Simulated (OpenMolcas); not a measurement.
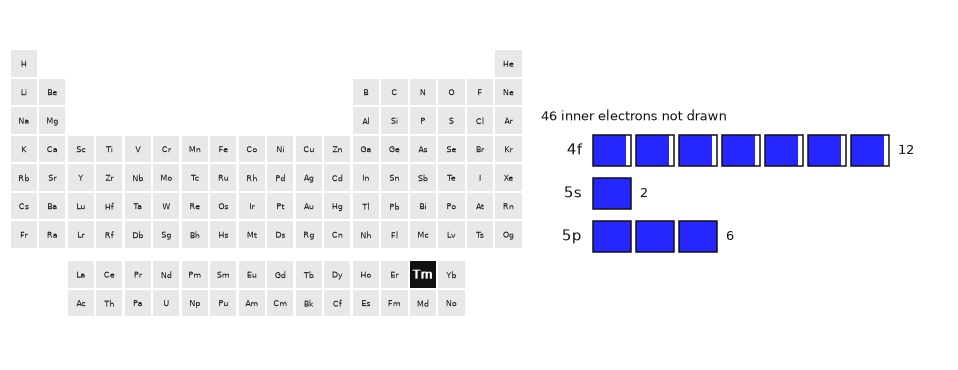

**Figure 1.** Left, the place of thulium in the periodic table; right, the outer shells of the leading configuration of the lowest level: a box for each of the 2l + 1 orbitals, shaded by the share of the shell that is filled, with the electron count at the right.

## Multiconfigurational calculation for Tm³⁺ complex (part 1 of 2)

System: Tm³⁺ with 2 ligands (F; linear, 1.93 Å), with no charges around it.
Method: state-averaged CASSCF, active space 12 electrons in the shell 4f, basis ANO-RCC-VDZP on the metal and ANO-RCC-VDZP on the ligands, DKH2 scalar Hamiltonian, spin-orbit coupling by RASSI with atomic mean-field integrals (OpenMolcas).

## The input
```
&GATEWAY
Coord
3

Tm 0.0 0.0 0.0
F 0.000000 0.000000 1.930000
F 0.000000 0.000000 -1.930000
Basis=Tm.ANO-RCC-VDZP,F.ANO-RCC-VDZP
Group=XYZ
NoMove
AngMom=0.0 0.0 0.0
AMFI
RICD
&SEWARD
&RASSCF
FileOrb=start.orb
Symmetry=1
Spin=3
nActEl=12 0 0
Inactive=20 17
Ras2=0 7
CIRoot=21 21 1
SDav=21
CIMx=300
Iter=150 100
PrWF=0.3
OrbListing=Nothing
MaxOrb=0
LevShft=1.0
>>> COPY $Project.JobIph JOB001
&RASSCF
FileOrb=start.orb
Symmetry=1
Spin=1
nActEl=12 0 0
Inactive=20 17
Ras2=0 7
CIRoot=28 28 1
SDav=28
CIMx=300
Iter=150 100
PrWF=0.3
OrbListing=Nothing
MaxOrb=0
CIOnly
LevShft=1.0
>>> COPY $Project.JobIph JOB002
&RASSI
NrOfJobIphs=2 21 27
1 2 3 4 5 6 7 8 9 10 11 12 13 14 15 16 17 18 19 20 21
1 2 3 4 5 6 7 8 9 10 11 12 13 14 15 16 17 18 19 20 21 22 23 24 25 26 27
IphNames
JOB001
JOB002
EJob
SpinOrbit
DIPRint=1.0
SOCoupling=1000.0
Subsets=2
Property=9
'ANGMOM' 1 'ANGMOM' 2 'ANGMOM' 3 'MLTPL  1' 1 'MLTPL  1' 2 'MLTPL  1' 3
'AMFI' 1 'AMFI' 2 'AMFI' 3
SOProperty=3
'ANGMOM' 1 'ANGMOM' 2 'ANGMOM' 3
```

The file start.orb holds starting orbitals from an earlier step. A driver script formed the levels outside the program, from RASSI's spin-orbit matrix and the active-space energies, averaged over the components of each term or state.

Hardware: 1 thread of Arm Neoverse V2, 24 GiB of memory available, shared host.

Command:
```bash
OMP_NUM_THREADS=1 MOLCAS_MEM=2457 MOLCAS_PROJECT=a pymolcas a.inp > a.log  # once for each step of the input, in one work folder
```

## The program's output (extracts)
```
--- SEWARD ---
Basis set label: TM.ANO-RCC...7S6P4D2F1G.

      Electronic valence basis set:
      ------------------
      Associated Effective Charge  69.000000 au
      Associated Actual Charge     69.000000 au
      Nuclear Model: Point charge

      Shell  nPrim  nBasis  Cartesian Spherical Contaminant
         s      25       7        X
         p      22       6        X
         d      15       4                 X
         f      11       2                 X
         g       4       1                 X
                  Relativistic Douglas-Kroll-Hess integrals:
                    - DKH order of Hamiltonian: 2
                    - DKH order of Properties : 0
                  Atomic mean-field integrals
--- RASSCF ---
Wave function specifications:
      -----------------------------

      Number of closed shell electrons          74
      Number of electrons in active shells      12
      Max number of holes in RAS1 space          0
      Max nr of electrons in RAS3 space          0
      Number of inactive orbitals               37
      Number of active orbitals                  7
      Number of secondary orbitals              52
      Spin quantum number                      1.0
      State symmetry                             1
Orbital specifications:
      -----------------------

      Symmetry species                           1   2
                                                ag  au
      Frozen orbitals                            0   0
      Inactive orbitals                         20  17
      Active orbitals                            0   7
      RAS1 orbitals                              0   0
      RAS2 orbitals                              0   7
      RAS3 orbitals                              0   0
      Secondary orbitals                        30  22
      Deleted orbitals                           0   0
      Number of basis functions                 50  46
      Number of CSFs                            21
      Number of root(s) required                21
      Iter CI   SX   CI       RASSCF       Energy    max ROT     max BLB   max BLB  Level Ln srch  Step   QN
          iter iter root      energy       change     param      element    value   shift minimum  type update
 Nr of preliminary CI iterations:   1
      Total energies have been shifted. Add               -13000.00 au
        1   1    9    0  -753.25237644    0.00E+00  -5.78E-02   21  28 2  4.20E-01*  1.85   0.00    SX    NO
        2   1   10    0  -753.64063533   -3.88E-01* -5.14E-02   20  23 1  2.32E-01*  1.23   0.00    SX    NO
        3   1    9    0  -753.72583059   -8.52E-02* -3.20E-02   20  23 1  1.47E-01*  1.33   0.00    SX    NO
        4   1    9    0  -753.75132694   -2.55E-02* -2.10E-02   20  23 1  8.80E-02*  1.16   0.00    SX    NO
        5   1    9    0  -753.76277686   -1.14E-02*  2.11E-02   20  23 1  6.19E-02*  1.23   0.96    QN   YES
        6   1    9    0  -753.76988684   -7.11E-03*  1.82E-02   19  22 1 -2.85E-02*  1.20   1.93    LS   YES
        7   1    9    0  -753.77205076   -2.16E-03* -4.25E-03   20  41 1  1.45E-02*  1.16   1.07    QN   YES
        8   1    8    0  -753.77250245   -4.52E-04* -3.80E-03   20  35 1 -9.68E-03*  1.17   1.91    LS   YES
        9   1    7    0  -753.77263522   -1.33E-04* -2.30E-03   20  35 1 -7.01E-03*  1.17   1.02    QN   YES
       10   1    7    0  -753.77271146   -7.62E-05*  1.51E-03   20  35 1 -4.55E-03*  1.17   1.66    LS   YES
       11   1    7    0  -753.77272575   -1.43E-05*  1.13E-03   20  35 1 -2.93E-03*  1.17   1.01    QN   YES
       12   1    7    0  -753.77273883   -1.31E-05* -1.20E-03   20  35 1 -1.85E-03*  1.17   2.06    LS   YES
       13   1    7    0  -753.77274356   -4.72E-06*  3.02E-04   13  38 2  8.35E-04*  1.17   1.00    QN   YES
       14   1    7    0  -753.77274478   -1.22E-06* -2.51E-04   17  34 2 -4.57E-04*  1.17   1.83    LS   YES
       15   1    6    0  -753.77274510   -3.18E-07* -9.69E-05   13  38 2 -4.39E-04*  1.17   1.01    QN   YES
       16   1    6    0  -753.77274530   -2.04E-07* -8.31E-05   17  34 2 -1.80E-04*  1.17   1.86    LS   YES
       17   1    6    0  -753.77274536   -5.52E-08* -4.62E-05   17  42 1  1.10E-04*  1.17   1.00    QN   YES
       18   1    6    0  -753.77274539   -3.88E-08* -3.91E-05   13  38 2  6.72E-05   1.17   1.85    LS   YES
       19   1    5    0  -753.77274541   -1.05E-08*  1.78E-05   20  23 1  4.63E-05   1.17   1.01    QN   YES
       20   1    5    0  -753.77274541   -4.99E-09  -1.38E-05   20  41 1  2.73E-05   1.17   1.62    QN   YES
      Convergence after 20 iterations
       21   1    5    0  -753.77274541   -1.39E-09  -1.38E-05   20  41 1  8.21E-06   1.17   1.62    QN   YES
      Natural orbitals and occupation numbers for root  1
      sym 2:   1.209087   2.000000   1.895456   1.209087   1.895456   1.895457   1.895457
      Natural orbitals and occupation numbers for root  2
      sym 2:   2.000000   1.209087   1.895457   1.209087   1.895457   1.895456   1.895456
      Natural orbitals and occupation numbers for root  3
      sym 2:   1.987759   1.675297   1.675297   1.336944   1.336944   2.000000   1.987759
::    RASSCF root number  1 Total energy: -13753.81461747
::    RASSCF root number  2 Total energy: -13753.81461747
::    RASSCF root number  3 Total energy: -13753.81426806
::    RASSCF root number  4 Total energy: -13753.81426806
::    RASSCF root number  5 Total energy: -13753.81334892
::    RASSCF root number  6 Total energy: -13753.81165237
::    RASSCF root number  7 Total energy: -13753.81165237
::    RASSCF root number  8 Total energy: -13753.80491747
::    RASSCF root number  9 Total energy: -13753.80491747
::    RASSCF root number 10 Total energy: -13753.79845374
::    RASSCF root number 11 Total energy: -13753.79845374
::    RASSCF root number 12 Total energy: -13753.77645371
::    RASSCF root number 13 Total energy: -13753.77645371
::    RASSCF root number 14 Total energy: -13753.77224114
::    RASSCF root number 15 Total energy: -13753.77224114
::    RASSCF root number 16 Total energy: -13753.77033349
::    RASSCF root number 17 Total energy: -13753.77033349
::    RASSCF root number 18 Total energy: -13753.76797213
::    RASSCF root number 19 Total energy: -13753.64564085
::    RASSCF root number 20 Total energy: -13753.64564085
::    RASSCF root number 21 Total energy: -13753.62917599
--- RASSCF ---
Wave function specifications:
      -----------------------------

      Number of closed shell electrons          74
      Number of electrons in active shells      12
      Max number of holes in RAS1 space          0
      Max nr of electrons in RAS3 space          0
      Number of inactive orbitals               37
      Number of active orbitals                  7
      Number of secondary orbitals              52
      Spin quantum number                      0.0
      State symmetry                             1
Orbital specifications:
      -----------------------

      Symmetry species                           1   2
                                                ag  au
      Frozen orbitals                            0   0
      Inactive orbitals                         20  17
      Active orbitals                            0   7
      RAS1 orbitals                              0   0
      RAS2 orbitals                              0   7
      RAS3 orbitals                              0   0
      Secondary orbitals                        30  22
      Deleted orbitals                           0   0
      Number of basis functions                 50  46
      Number of CSFs                            28
      Number of root(s) required                28
      Iter CI   SX   CI       RASSCF       Energy    max ROT     max BLB   max BLB  Level Ln srch  Step   QN
          iter iter root      energy       change     param      element    value   shift minimum  type update
 Nr of preliminary CI iterations:   1
        1   1    0    0-13753.68823148    0.00E+00   0.00E+00   19  26 2 -8.13E-03*  0.00   0.00    SX    NO
      Natural orbitals and occupation numbers for root  1
      sym 2:   1.176103   1.911948   1.911948   1.176103   1.911948   1.911948   2.000000
      Natural orbitals and occupation numbers for root  2
      sym 2:   2.000000   1.911948   1.911948   1.176103   1.911948   1.911948   1.176103
      Natural orbitals and occupation numbers for root  3
      sym 2:   1.928833   1.414686   1.986082   1.340797   1.986082   1.414686   1.928833
::    RASSCF root number  1 Total energy: -13753.77174269
::    RASSCF root number  2 Total energy: -13753.77174269
::    RASSCF root number  3 Total energy: -13753.76913627
::    RASSCF root number  4 Total energy: -13753.76836666
::    RASSCF root number  5 Total energy: -13753.76836666
::    RASSCF root number  6 Total energy: -13753.76804075
::    RASSCF root number  7 Total energy: -13753.76804075
::    RASSCF root number  8 Total energy: -13753.76456882
::    RASSCF root number  9 Total energy: -13753.76456882
::    RASSCF root number 10 Total energy: -13753.68895185
::    RASSCF root number 11 Total energy: -13753.68895185
::    RASSCF root number 12 Total energy: -13753.67759627
::    RASSCF root number 13 Total energy: -13753.67653686
::    RASSCF root number 14 Total energy: -13753.67653686
::    RASSCF root number 15 Total energy: -13753.66806896
::    RASSCF root number 16 Total energy: -13753.66732929
::    RASSCF root number 17 Total energy: -13753.66732929
::    RASSCF root number 18 Total energy: -13753.66332877
::    RASSCF root number 19 Total energy: -13753.66332877
::    RASSCF root number 20 Total energy: -13753.65765913
::    RASSCF root number 21 Total energy: -13753.65765913
::    RASSCF root number 22 Total energy: -13753.65110182
::    RASSCF root number 23 Total energy: -13753.65110182
::    RASSCF root number 24 Total energy: -13753.64474871
::    RASSCF root number 25 Total energy: -13753.64474871
::    RASSCF root number 26 Total energy: -13753.63845323
::    RASSCF root number 27 Total energy: -13753.63845323
::    RASSCF root number 28 Total energy: -13753.43402265
```

(Continued in part 2.) Outcome of the run: converged.

The OpenMolcas run behind this (3 atoms in its input) took 12 s on one thread of Arm Neoverse V2. The machine was shared with other jobs, which can slow a run.
